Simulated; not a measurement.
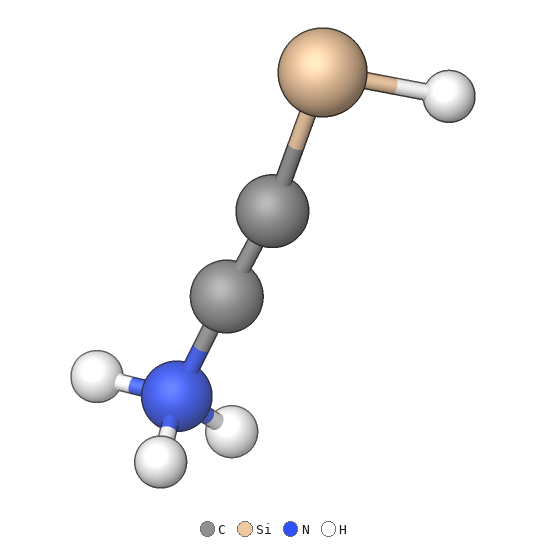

Ball-and-stick drawing of a structure. Every bond is drawn as one stick, whatever its order.

The species has charge +1 and is a spin singlet. Computed geometry: PBE0-D4/def2-TZVP optimisation. No frequency run is at hand to confirm it as a minimum.

**What is the molecular formula?**

C2H4NSi(+), 8 atoms: 2 carbon, 4 hydrogen, 1 nitrogen and 1 silicon.

**How many bonds of each kind are drawn?**

3 N–H, 1 C–C, 1 Si–H, 1 C–Si, 1 C–N. Sticks follow a distance rule.

The PBE0-D4/def2-TZVP run behind this (8 atoms in its input) took 47 s of wall time on 2 threads of Intel Xeon Platinum 8259CL. The host was shared, so the time is rough. The program was a development build.
